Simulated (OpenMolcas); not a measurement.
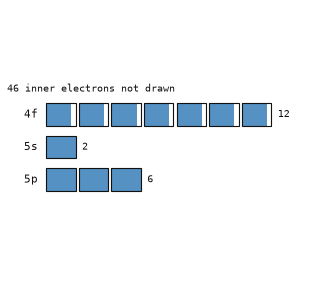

**Figure 1.** The outer shells of the leading configuration of the lowest level: a box for each of the 2l + 1 orbitals, shaded by the share of the shell that is filled, with the electron count at the right.

## Multiconfigurational calculation for Tm³⁺ complex

System: Tm³⁺ with 6 ligands (O; octahedron, 2.106 Å), embedded in MgO by model potentials and point charges, whose field is part of the energies.
Method: state-averaged CASSCF, active space 12 electrons in the shell 4f, basis ANO-RCC-VDZP on the metal and ANO-RCC-VDZP on the ligands, DKH2 scalar Hamiltonian, spin-orbit coupling by RASSI with atomic mean-field integrals (OpenMolcas).

Key numbers:

- outcome: converged
- energy of the lowest spin-free term: −14013.87939 hartree
- energy of the lowest spin-orbit level: −14013.91096 hartree
- largest spread among components of a term: 0.0 cm⁻¹
- hardware: 1 thread of Arm Neoverse V2, 24 GiB of memory available, shared host
- wall time: 20 s
- peak memory: 0.6 GiB

Remarks:

Without dynamic correlation the splittings between terms come out too large, often by 20 to 50 %. Limits: the geometry is set by hand, with no relaxation.

Input:
```
&GATEWAY
Basis set
Tm.ANO-RCC-VDZP.
Tm1 0.0 0.0 0.0 Angstrom
End of basis
Basis set
O.ANO-RCC-VDZP.
L1 2.106000 0.000000 0.000000 Angstrom
L2 0.000000 2.106000 0.000000 Angstrom
L3 0.000000 0.000000 2.106000 Angstrom
End of basis
Basis set
Mg.EMB-AIMP.Pascual.0s.0s.ECP.MgO.
PseudoCharge
* 43 symmetry-unique lattice sites within 7.6 angstrom
End of basis
Basis set
O.EMB-AIMP.Pascual.0s.0s.ECP.MgO.
PseudoCharge
* 55 symmetry-unique lattice sites within 7.6 angstrom
End of basis
Symmetry
XYZ
AngMom=0.0 0.0 0.0
AMFI
RICD
XField
997 Angstrom 0
* Evjen-weighted lattice charges
&SEWARD
&RASSCF
FileOrb=start.orb
Symmetry=1
Spin=3
nActEl=12 0 0
Inactive=30 27
Ras2=0 7
CIRoot=21 21 1
SDav=21
CIMx=300
Iter=150 100
PrWF=0.3
OrbListing=Nothing
MaxOrb=0
LevShft=1.0
>>> COPY $Project.JobIph JOB001
&RASSCF
FileOrb=start.orb
Symmetry=1
Spin=1
nActEl=12 0 0
Inactive=30 27
Ras2=0 7
CIRoot=28 28 1
SDav=28
CIMx=300
Iter=150 100
PrWF=0.3
OrbListing=Nothing
MaxOrb=0
CIOnly
LevShft=1.0
>>> COPY $Project.JobIph JOB002
&RASSI
NrOfJobIphs=2 21 27
1 2 3 4 5 6 7 8 9 10 11 12 13 14 15 16 17 18 19 20 21
1 2 3 4 5 6 7 8 9 10 11 12 13 14 15 16 17 18 19 20 21 22 23 24 25 26 27
IphNames
JOB001
JOB002
EJob
SpinOrbit
DIPRint=1.0
SOCoupling=1000.0
Subsets=2
Property=9
'ANGMOM' 1 'ANGMOM' 2 'ANGMOM' 3 'MLTPL  1' 1 'MLTPL  1' 2 'MLTPL  1' 3
'AMFI' 1 'AMFI' 2 'AMFI' 3
SOProperty=3
'ANGMOM' 1 'ANGMOM' 2 'ANGMOM' 3
```

The file start.orb holds starting orbitals from an earlier step. A driver script formed the levels outside the program, from RASSI's spin-orbit matrix and the active-space energies, averaged over the components of each term or state.

Command:
```bash
OMP_NUM_THREADS=1 MOLCAS_MEM=2457 MOLCAS_PROJECT=a pymolcas a.inp > a.log  # once for each step of the input, in one work folder
```

The program's output (extracts):
```
--- SEWARD ---
Basis set label: TM.ANO-RCC...7S6P4D2F1G.

      Electronic valence basis set:
      ------------------
      Associated Effective Charge  69.000000 au
      Associated Actual Charge     69.000000 au
      Nuclear Model: Point charge

      Shell  nPrim  nBasis  Cartesian Spherical Contaminant
         s      25       7        X
         p      22       6        X
         d      15       4                 X
         f      11       2                 X
         g       4       1                 X
                  Relativistic Douglas-Kroll-Hess integrals:
                    - DKH order of Hamiltonian: 2
                    - DKH order of Properties : 0
                  Atomic mean-field integrals
--- RASSCF ---
Wave function specifications:
      -----------------------------

      Number of closed shell electrons         114
      Number of electrons in active shells      12
      Max number of holes in RAS1 space          0
      Max nr of electrons in RAS3 space          0
      Number of inactive orbitals               57
      Number of active orbitals                  7
      Number of secondary orbitals              88
      Spin quantum number                      1.0
      State symmetry                             1
Orbital specifications:
      -----------------------

      Symmetry species                           1   2
                                                ag  au
      Frozen orbitals                            0   0
      Inactive orbitals                         30  27
      Active orbitals                            0   7
      RAS1 orbitals                              0   0
      RAS2 orbitals                              0   7
      RAS3 orbitals                              0   0
      Secondary orbitals                        48  40
      Deleted orbitals                           0   0
      Number of basis functions                 78  74
      Number of CSFs                            21
      Number of root(s) required                21
      Iter CI   SX   CI       RASSCF       Energy    max ROT     max BLB   max BLB  Level Ln srch  Step   QN
          iter iter root      energy       change     param      element    value   shift minimum  type update
 Nr of preliminary CI iterations:   1
      Total energies have been shifted. Add               -14000.00 au
        1   1    9    0   -11.98612064    0.00E+00  -5.66E-02   14  48 2 -5.02E-01*  1.84   0.00    SX    NO
        2   1   10    0   -13.35925586   -1.37E+00* -5.61E-02   30  33 1  2.70E-01*  1.26   0.00    SX    NO
        3   1    9    0   -13.73726487   -3.78E-01*  3.57E-02   30  33 1  1.61E-01*  1.25   0.00    SX    NO
        4   1    9    0   -13.80543773   -6.82E-02* -2.03E-02   30  33 1  8.64E-02*  1.10   0.00    SX    NO
        5   1    9    0   -13.82823635   -2.28E-02* -2.59E-02   30  33 1  5.24E-02*  1.14   1.49    QN   YES
        6   1    8    0   -13.84033484   -1.21E-02* -2.89E-03   12  44 2 -8.62E-03*  1.08   1.07    QN   YES
        7   1    8    0   -13.84087107   -5.36E-04*  1.51E-03   10  42 2 -3.05E-03*  1.09   1.37    QN   YES
        8   1    7    0   -13.84097941   -1.08E-04* -6.87E-04   30  33 1 -1.65E-03*  1.09   1.27    QN   YES
        9   1    7    0   -13.84099707   -1.77E-05*  4.64E-04   30  33 1 -9.06E-04*  1.09   1.44    QN   YES
       10   1    6    0   -13.84100237   -5.30E-06*  2.37E-04   30  33 1 -3.59E-04*  1.09   1.39    QN   YES
       11   1    6    0   -13.84100375   -1.38E-06*  6.58E-05   19  62 1  1.77E-04*  1.09   1.31    QN   YES
       12   1    5    0   -13.84100399   -2.44E-07* -1.82E-05   27  47 2  5.40E-05   1.09   1.24    QN   YES
       13   1    5    0   -13.84100402   -2.54E-08* -6.06E-06   15  45 2  1.93E-05   1.09   1.23    QN   YES
       14   1    4    0   -13.84100402   -2.78E-09  -2.20E-06   27  69 2  5.85E-06   1.09   1.25    QN   YES
      Convergence after 14 iterations
       15   1    4    0   -13.84100402   -3.78E-10  -2.20E-06   27  69 2  2.89E-06   1.09   1.25    QN   YES
      Natural orbitals and occupation numbers for root  1
      sym 2:   2.000000   1.961211   1.961211   1.267339   1.771451   1.771451   1.267339
      Natural orbitals and occupation numbers for root  2
      sym 2:   1.268396   1.770121   1.961483   2.000000   1.961483   1.268396   1.770121
      Natural orbitals and occupation numbers for root  3
      sym 2:   1.268495   1.770020   1.961485   1.268495   1.770020   2.000000   1.961485
::    RASSCF root number  1 Total energy: -14013.87938809
::    RASSCF root number  2 Total energy: -14013.87938809
::    RASSCF root number  3 Total energy: -14013.87938809
::    RASSCF root number  4 Total energy: -14013.87812015
::    RASSCF root number  5 Total energy: -14013.87812015
::    RASSCF root number  6 Total energy: -14013.87650178
::    RASSCF root number  7 Total energy: -14013.87650178
::    RASSCF root number  8 Total energy: -14013.87650178
::    RASSCF root number  9 Total energy: -14013.87426395
::    RASSCF root number 10 Total energy: -14013.87426395
::    RASSCF root number 11 Total energy: -14013.87426395
::    RASSCF root number 12 Total energy: -14013.84166738
::    RASSCF root number 13 Total energy: -14013.84130729
::    RASSCF root number 14 Total energy: -14013.84130729
::    RASSCF root number 15 Total energy: -14013.84130729
::    RASSCF root number 16 Total energy: -14013.84004220
::    RASSCF root number 17 Total energy: -14013.84004220
::    RASSCF root number 18 Total energy: -14013.84004220
::    RASSCF root number 19 Total energy: -14013.70955561
::    RASSCF root number 20 Total energy: -14013.70955561
::    RASSCF root number 21 Total energy: -14013.70955561
--- RASSCF ---
Wave function specifications:
      -----------------------------

      Number of closed shell electrons         114
      Number of electrons in active shells      12
      Max number of holes in RAS1 space          0
      Max nr of electrons in RAS3 space          0
      Number of inactive orbitals               57
      Number of active orbitals                  7
      Number of secondary orbitals              88
      Spin quantum number                      0.0
      State symmetry                             1
Orbital specifications:
      -----------------------

      Symmetry species                           1   2
                                                ag  au
      Frozen orbitals                            0   0
      Inactive orbitals                         30  27
      Active orbitals                            0   7
      RAS1 orbitals                              0   0
      RAS2 orbitals                              0   7
      RAS3 orbitals                              0   0
      Secondary orbitals                        48  40
      Deleted orbitals                           0   0
      Number of basis functions                 78  74
      Number of CSFs                            28
      Number of root(s) required                28
      Iter CI   SX   CI       RASSCF       Energy    max ROT     max BLB   max BLB  Level Ln srch  Step   QN
          iter iter root      energy       change     param      element    value   shift minimum  type update
 Nr of preliminary CI iterations:   1
        1   1    0    0-14013.75684743    0.00E+00   0.00E+00   31  38 2 -7.86E-03*  0.00   0.00    SX    NO
      Natural orbitals and occupation numbers for root  1
      sym 2:   1.200896   1.982710   1.980763   1.189676   1.815612   1.830361   1.999983
      Natural orbitals and occupation numbers for root  2
      sym 2:   1.980531   1.999972   1.983036   1.188193   1.832313   1.813258   1.202697
      Natural orbitals and occupation numbers for root  3
      sym 2:   1.174451   1.862427   1.963156   1.963401   2.000000   1.174932   1.861633
::    RASSCF root number  1 Total energy: -14013.84045789
::    RASSCF root number  2 Total energy: -14013.84045789
::    RASSCF root number  3 Total energy: -14013.84045789
::    RASSCF root number  4 Total energy: -14013.83464659
::    RASSCF root number  5 Total energy: -14013.83464659
::    RASSCF root number  6 Total energy: -14013.83402827
::    RASSCF root number  7 Total energy: -14013.83402827
::    RASSCF root number  8 Total energy: -14013.83402827
::    RASSCF root number  9 Total energy: -14013.83314985
::    RASSCF root number 10 Total energy: -14013.75297900
::    RASSCF root number 11 Total energy: -14013.75297900
::    RASSCF root number 12 Total energy: -14013.74907581
::    RASSCF root number 13 Total energy: -14013.74907581
::    RASSCF root number 14 Total energy: -14013.74907581
::    RASSCF root number 15 Total energy: -14013.72642724
::    RASSCF root number 16 Total energy: -14013.72642724
::    RASSCF root number 17 Total energy: -14013.72616291
::    RASSCF root number 18 Total energy: -14013.72616291
::    RASSCF root number 19 Total energy: -14013.72616291
::    RASSCF root number 20 Total energy: -14013.72515344
::    RASSCF root number 21 Total energy: -14013.72232315
::    RASSCF root number 22 Total energy: -14013.72232315
::    RASSCF root number 23 Total energy: -14013.72232315
::    RASSCF root number 24 Total energy: -14013.72141487
::    RASSCF root number 25 Total energy: -14013.72141487
::    RASSCF root number 26 Total energy: -14013.72141487
::    RASSCF root number 27 Total energy: -14013.72061364
::    RASSCF root number 28 Total energy: -14013.50431577
--- RASSI ---
SPIN-FREE ENERGIES:
  (Shifted by EMIN (a.u.) =     -14013.8793880871)

 SF State       Relative EMIN(au)   Rel lowest level(eV)    D:o, cm**(-1)

     1             0.0000000000        0.0000000000              0.0000
     2             0.0000000000        0.0000000000              0.0000
     3             0.0000000000        0.0000000000              0.0000
     4             0.0012679370        0.0345023242            278.2800
     5             0.0012679370        0.0345023242            278.2800
     6             0.0028863057        0.0785403803            633.4709
     7             0.0028863057        0.0785403803            633.4709
     8             0.0028863057        0.0785403803            633.4709
     9             0.0051241330        0.1394347619           1124.6172
    10             0.0051241330        0.1394347619           1124.6172
    11             0.0051241330        0.1394347619           1124.6172
    12             0.0377207046        1.0264326633           8278.7377
    13             0.0380807948        1.0362312169           8357.7684
    14             0.0380807948        1.0362312169           8357.7684
    15             0.0380807948        1.0362312169           8357.7684
    22             0.0389301623        1.0593436823           8544.1830
    23             0.0389301623        1.0593436823           8544.1830
    24             0.0389301623        1.0593436823           8544.1830
    16             0.0393458865        1.0706561142           8635.4239
    17             0.0393458865        1.0706561142           8635.4239
    18             0.0393458865        1.0706561142           8635.4239
    25             0.0447414630        1.2174772311           9819.6161
    26             0.0447414630        1.2174772311           9819.6161
    27             0.0453597788        1.2343024604           9955.3207
    28             0.0453597788        1.2343024604           9955.3207
    29             0.0453597788        1.2343024604           9955.3207
    30             0.0462381977        1.2582054570          10148.1114
    31             0.1264090502        3.4397654912          27743.5797
    32             0.1264090502        3.4397654912          27743.5797
    33             0.1303122399        3.5459766923          28600.2308
    34             0.1303122399        3.5459766923          28600.2308
    35             0.1303122399        3.5459766923          28600.2308
    36             0.1529608050        4.1622755448          33571.0163
    37             0.1529608050        4.1622755448          33571.0163
    38             0.1532251398        4.1694684611          33629.0311
    39             0.1532251398        4.1694684611          33629.0311
    40             0.1532251398        4.1694684611          33629.0311
    41             0.1542346130        4.1969376259          33850.5848
    42             0.1570648985        4.2739536193          34471.7607
    43             0.1570648985        4.2739536193          34471.7607
Eigenvalues of complex Hamiltonian:
   -----------------------------------
  (Shifted by EMIN (a.u.) =     -14013.8793880871)

 SO State       Relative EMIN(au)   Rel lowest level(eV)    D:o, cm**(-1)

     1            -0.0315736245        0.0000000000              0.0000
     2            -0.0309016813        0.0182845038            147.4745
     3            -0.0309016814        0.0182845035            147.4745
     4            -0.0309016814        0.0182845033            147.4745
     5            -0.0301443568        0.0388923543            313.6880
     6            -0.0301443568        0.0388923548            313.6880
     7            -0.0301443568        0.0388923534            313.6880
     8            -0.0286646783        0.0791564569            638.4399
     9            -0.0274842651        0.1112771366            897.5106
    10            -0.0274842650        0.1112771387            897.5107
    11            -0.0274842650        0.1112771405            897.5107
    12            -0.0272389674        0.1179520277            951.3473
    13            -0.0272389673        0.1179520306            951.3473
    14            -0.0011265846        0.8285061618           6682.3529
    15            -0.0011265846        0.8285061621           6682.3529
    16            -0.0011265846        0.8285061621           6682.3529
    17             0.0017204528        0.9059779959           7307.2053
    18             0.0017204528        0.9059779956           7307.2053
    19             0.0023368987        0.9227523440           7442.4996
    20             0.0023368987        0.9227523439           7442.4996
    21             0.0023368987        0.9227523441           7442.4996
    22             0.0033639682        0.9507003293           7667.9153
    23             0.0073481805        1.0591162684           8542.3488
    24             0.0073481805        1.0591162677           8542.3488
    25             0.0073481805        1.0591162683           8542.3488
    26             0.0075547812        1.0647381599           8587.6924
    27             0.0075547811        1.0647381584           8587.6924
    28             0.0091431674        1.1079603488           8936.3029
    29             0.0091431673        1.1079603466           8936.3029
    30             0.0091431673        1.1079603474           8936.3029
    31             0.0100548998        1.1327698533           9136.4050
    32             0.0100548997        1.1327698511           9136.4050
    33             0.0100548999        1.1327698554           9136.4050
    34             0.0302069116        1.6811340282          13559.2604
    35             0.0302069115        1.6811340279          13559.2604
    36             0.0302069116        1.6811340280          13559.2604
    37             0.0306688668        1.6937044710          13660.6478
    38             0.0306688668        1.6937044711          13660.6478
    39             0.0315894478        1.7187547554          13862.6920
    40             0.0315894478        1.7187547546          13862.6920
    41             0.0315894477        1.7187547534          13862.6920
Weights of the five most important spin-orbit-free states for each spin-orbit state.

 SO State  Total energy (au)           Spin-free states, spin, and weights
 -------------------------------------------------------------------------------------------------------
    1        -0.031574       2 1.0  0.3306    3 1.0  0.3306    1 1.0  0.3306   48 0.0  0.0059   30 0.0  0.0014
    2        -0.030902       1 1.0  0.2978    3 1.0  0.2908    5 1.0  0.2798    8 1.0  0.0494    7 1.0  0.0477
    3        -0.030902       2 1.0  0.2913    4 1.0  0.2199    3 1.0  0.1924    1 1.0  0.1158    5 1.0  0.0737
    4        -0.030902       2 1.0  0.2974    4 1.0  0.2067    1 1.0  0.1858    3 1.0  0.1162    5 1.0  0.0869
    5        -0.030144       5 1.0  0.2481    4 1.0  0.2023    2 1.0  0.1338    1 1.0  0.1329    6 1.0  0.1190
    6        -0.030144       5 1.0  0.4069    2 1.0  0.1349    3 1.0  0.1327    6 1.0  0.1210    7 1.0  0.1189
    7        -0.030144       4 1.0  0.4298    1 1.0  0.1347    3 1.0  0.1340    8 1.0  0.1210    7 1.0  0.1190
    8        -0.028665       6 1.0  0.3310    7 1.0  0.3310    8 1.0  0.3310   41 0.0  0.0066   14 1.0  0.0001
    9        -0.027484      10 1.0  0.3042    9 1.0  0.3041    6 1.0  0.1703    7 1.0  0.1701    5 1.0  0.0388
   10        -0.027484      11 1.0  0.3042    9 1.0  0.3039    8 1.0  0.1702    6 1.0  0.1674    5 1.0  0.0235
   11        -0.027484      11 1.0  0.3041   10 1.0  0.3039    8 1.0  0.1702    7 1.0  0.1675    4 1.0  0.0409
   12        -0.027239       9 1.0  0.4468   10 1.0  0.2444    8 1.0  0.1541    7 1.0  0.0803   11 1.0  0.0306
```

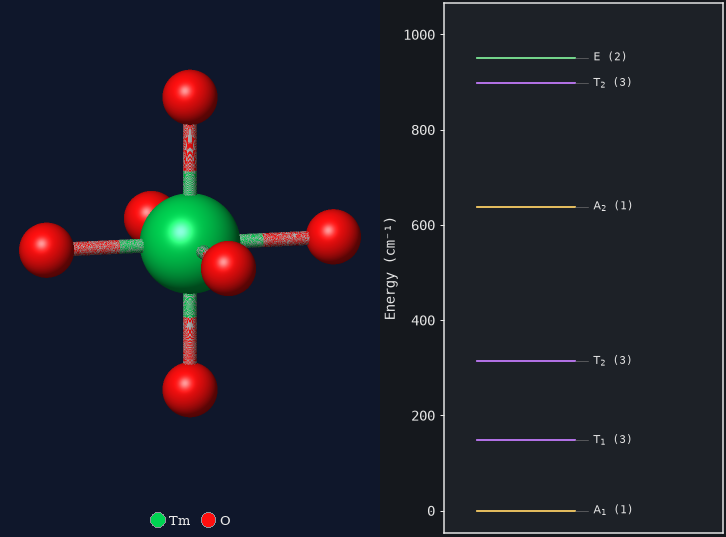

**Figure 2.** Tm³⁺ (4f¹²) as a dopant in MgO, a cluster with its 6 nearest O²⁻ at 2.106 Å (octahedron) embedded in model potentials and point charges; the geometry was set, not optimised, and its levels. Labels give the representation in O, Td, D4 or D3 as the site allows (double group for half-integer spin) where it could be assigned and, in brackets, the degeneracy; spin-free states, where drawn, share the zero of the spin-orbit levels. The ground level is A₁, non-degenerate, 99 % from states of spin multiplicity 3 (of the 28 states of multiplicity 1, 27 enter the spin-orbit step), effective J = 5.98, with |mJ| = 4 the largest share (87 %). The next level lies at 147 cm⁻¹ (T₁). The lowest J multiplet spreads over 951 cm⁻¹. The active orbitals hold 99 to 100 % metal character (Löwdin), and the Mulliken charge of the metal is +2.05.
